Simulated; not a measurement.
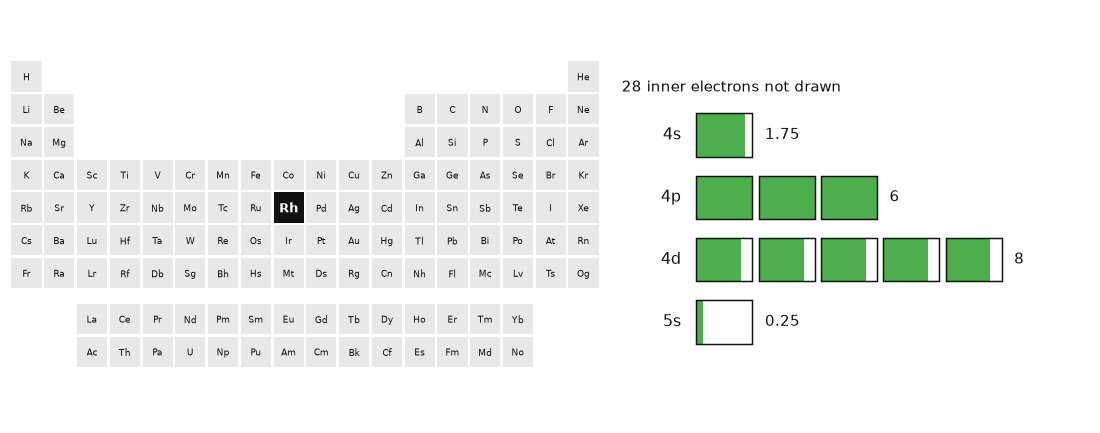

Figure 1. Left, the place of rhodium in the periodic table; right, the outer shells as the input fills them: a box for each of the 2l + 1 orbitals, shaded by the share of the shell that is filled, with the electron count at the right.

# Atomic calculation for Rh⁺

Rh⁺ (Z = 45, 44 electrons) in the configuration [Ar] 3d10 4s1.75 4p6 4d8 5s0.25 (4d3/2: 4, 4d5/2: 4). Computed at this level: Dirac Kohn-Sham, PBE, spin-unpolarised, spherical densities, finite nucleus (the in-house radial solver).

**The input**
```
Z 45
configuration [Ar] 3d10 4s1.75 4p6 4d8 5s0.25
relativity Dirac
functional pbe,pbe
spin unpolarised
j_filling energy
nucleus finite rms 4.4945 fm
c 137.035999084
```

Energies in input and log are in hartree, lengths in bohr (the nuclear radius in fm).

Launched within a batch (the task file carries these settings):
```bash
python <driver script> task.json out
```

**Log**
```
1s1/2   1   2.0000        -846.52788378
2s1/2   1   2.0000        -122.99272187
2p1/2   1   2.0000        -113.90276874
2p3/2   1   4.0000        -108.58790663
3s1/2   1   2.0000         -22.26482515
3p1/2   1   2.0000         -18.70652713
3p3/2   1   4.0000         -17.79214856
3d3/2   1   4.0000         -11.49244784
3d5/2   1   6.0000         -11.31212665
4s1/2   1   1.7500          -3.36354532
4p1/2   1   2.0000          -2.28246259
4p3/2   1   4.0000          -2.13859327
4d3/2   1   4.0000          -0.54391042
4d5/2   1   4.0000          -0.52865526
5s1/2   1   0.2500          -0.40911841
Etot -4783.9450625882
Ekin 4987.2085001882315
Encl -11567.119449859678
Eh 1934.5097221820106
Exc -138.54383509876442
err 4.682220502895724e-09
it 14
```

**Orbitals**

| orbital | occupation | energy (eV) | ⟨r⟩ (bohr) | outer maximum (bohr) |
| --- | --- | --- | --- | --- |
| 1s | 2 | −23035.2 | 0.03263 | 0.0212 |
| 2s | 2 | −3346.8 | 0.1416 | 0.120 |
| 2p1/2 | 2 | −3099.5 | 0.1203 | 0.0929 |
| 2p3/2 | 4 | −2954.8 | 0.1252 | 0.0970 |
| 3s | 2 | −605.857 | 0.3904 | 0.352 |
| 3p1/2 | 2 | −509.031 | 0.3830 | 0.338 |
| 3p3/2 | 4 | −484.149 | 0.3937 | 0.348 |
| 3d3/2 | 4 | −312.725 | 0.3683 | 0.290 |
| 3d5/2 | 6 | −307.819 | 0.3718 | 0.293 |
| 4s | 1.75 | −91.527 | 0.9792 | 0.881 |
| 4p1/2 | 2 | −62.109 | 1.058 | 0.927 |
| 4p3/2 | 4 | −58.194 | 1.089 | 0.952 |
| 4d3/2 | 4 | −14.801 | 1.506 | 1.13 |
| 4d5/2 | 4 | −14.385 | 1.526 | 1.14 |
| 5s | 0.25 | −11.133 | 2.942 | 2.49 |

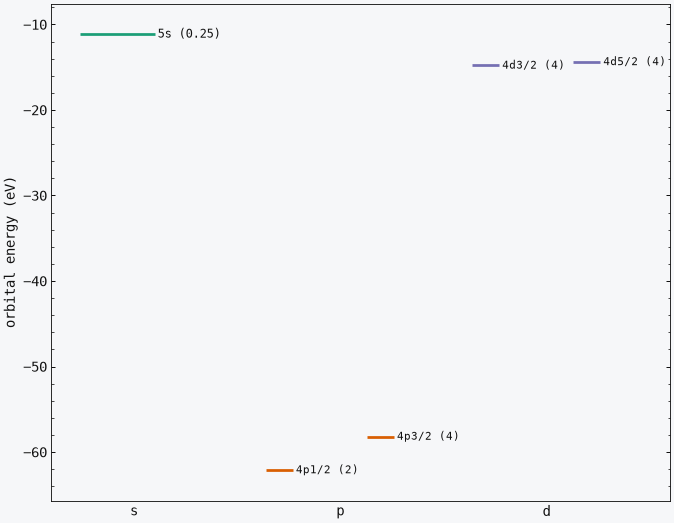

Figure 2. The outer levels are drawn by angular momentum (occupations in brackets, the lower j at the left of each column). The highest occupied level is 5s at −11.1 eV. The highest 3 occupied levels, from the top down, are 5s (−11.1 eV), 4d5/2 (−14.4 eV), 4d3/2 (−14.8 eV). Spin-orbit splittings: 4d 0.415 eV, 4p 3.91 eV. The open 4s shell lies under a filled one.

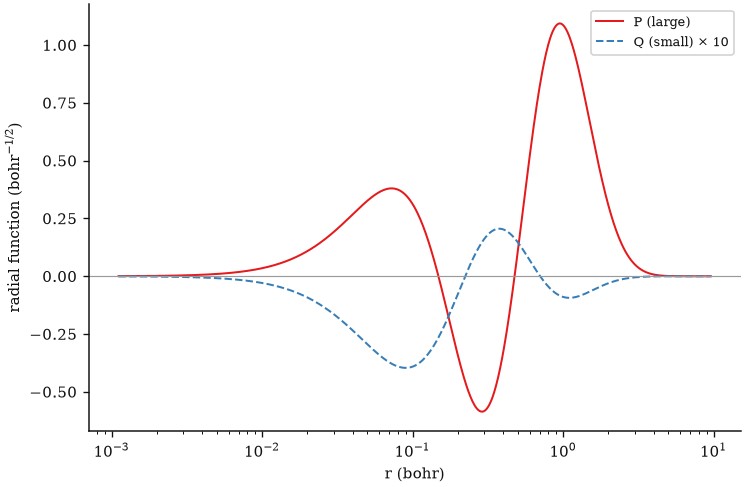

Figure 3. The large and small radial components of the 4p3/2 spinor. The spinor has κ = −2: the large component has l = 1 and 2 radial nodes (r = 0.149 and 0.476 bohr), the small one has l = 2. The small component carries 0.031 % of the norm; ⟨r⟩ = 1.09 bohr and the eigenvalue is −58.2 eV.

**Key numbers**

| quantity | value |
| --- | --- |
| outcome | converged |
| total energy | −4783.9451 hartree |
| kinetic energy | 4987.2085 hartree |
| electron–nucleus energy | −11567.1194 hartree |
| Hartree energy | 1934.5097 hartree |
| exchange–correlation energy | −138.543835 hartree |
| radius at density 0.001 e/bohr³ | 3.83 bohr |
| SCF iterations | 14 |
| hardware | 1 CPU thread, shared host |

Cost: the run behind this took 0.14 s of wall time on one thread (processor not recorded).
